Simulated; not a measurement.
# C2H2Al2B (charge −1): what the fields show

```xyz
7

C     0.4191    3.2179   -0.6651
C    -1.6127    1.8182   -1.7572
Al    0.4850    1.3068   -1.1840
Al   -1.5252    0.0874   -2.2176
B    -0.8679    2.9259   -1.1885
H     1.0938    3.9433   -0.2287
H    -2.1416   -1.2495   -2.8074
```

Geometry: B3LYP-D3(BJ)/def2-SVPD.

Computed with an electronic-structure code, isolated molecule in a Gaussian basis; Kohn-Sham density functional theory, functional PBE0.

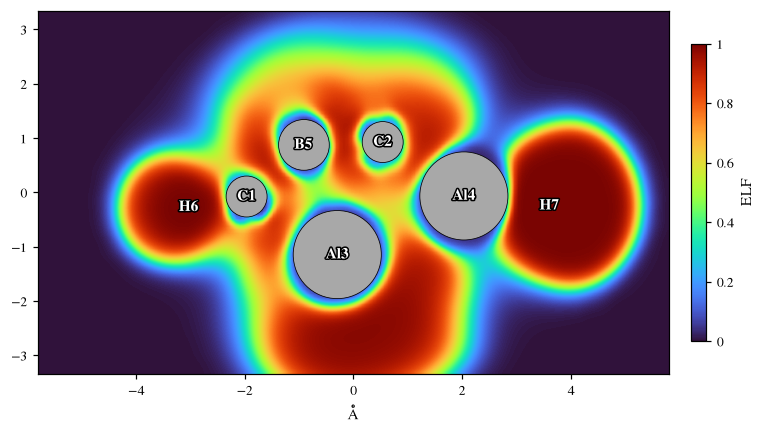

Figure 1. Electron localisation function on the molecular plane. Grey discs cover the atomic cores.

Read the bonding off the picture.

Answer. The section cuts through C, Al, B and H sites.
C–B (1.42 Å): the ELF peaks at about 0.90 between the atoms; localised, covalent bonding.
C–Al (1.79 Å): the ELF peaks at about 0.85 in the valence shell of C, 0.7 Å from its nucleus, and is about 0.60 at the midpoint.
Al–B (2.11 Å): the ELF is about 0.40 at the midpoint.
Al–Al (2.57 Å): the ELF peaks at about 0.65 between the atoms.
C–H (1.08 Å): the ELF climbs to about 1 towards the hydrogen, as it does in any bond to H; an ordinary covalent bond to hydrogen.

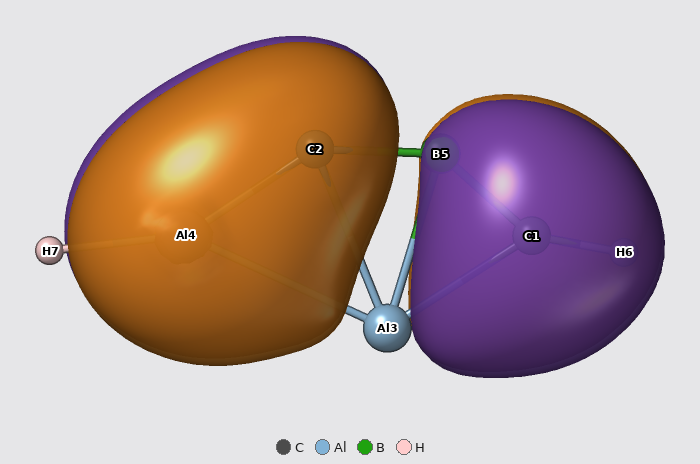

Figure 2. The HOMO at ±0.05 Å⁻³ᐟ² (orange and purple are the two phases), seen across its widest extent.

What is the character of this orbital?

Answer. By Hirshfeld shares it lies mainly on C1 (about 30 %), C2 (about 25 %), Al4 (about 20 %) and B5 (about 10 %); it changes sign across the molecular plane (π type); π-bonding across C1–B5, C2–Al4 and Al3–B5; π-antibonding (a node) across C2–Al3, C2–B5 and Al3–Al4. Its energy is −0.46 eV.

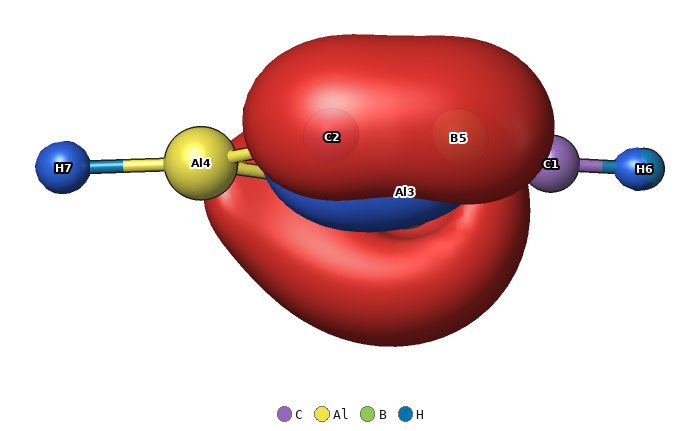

Figure 3. The HOMO−1 at ±0.1 Å⁻³ᐟ² (red and blue are the two phases), seen from one side.

Where does this orbital lie, and at what energy?

Answer. It lies mainly on Al3 (about 45 %), C2 (about 25 %) and B5 (about 15 %); it is symmetric in the molecular plane (an in-plane orbital: σ, lone-pair or in-plane π type). Its energy is −1.28 eV.

The run behind this (7 atoms in its input) took 7.2 s on 2 threads of Arm Neoverse V1. The command was `dft run input.yaml --threads 2 --pin off --max-ram 4350MiB --events-out events.jsonl --progress --plain --runs-dir runs`. The host was shared with other jobs. The program was a development build.
